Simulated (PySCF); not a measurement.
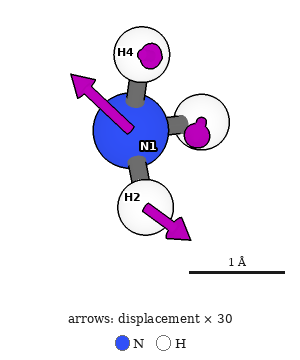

This is a relaxation of NH$_{3}$. The starting structure is drawn; purple arrows show the displacements, magnified 30 times. The two geometries are superimposed by the best rigid fit.

A ball-and-stick model, seen from a free direction.

The start comes from GFN2-xTB. Its atoms were then displaced at random by about 0.01 Å.

Method: PySCF, PBE0-D3(BJ)/def2-SVP geometry optimisation, gas phase. 

What happened in the run?

Answer. The energy falls by 0.97 kcal/mol in 5 geometry steps. The atom that moves furthest after the best rigid fit is the N atom (0.030 Å). By element the largest moves are N 0.030 Å, H 0.025 Å. Near-neighbour distances that change, for instance: H–N 0.987 → 1.020 Å, H–N 1.037 → 1.020 Å. Among the angles between lasting bonds that change: H–N–H 109.7° → 105.3°. The run took 1.5 s on 1 thread of Arm Neoverse V1, on a shared host.
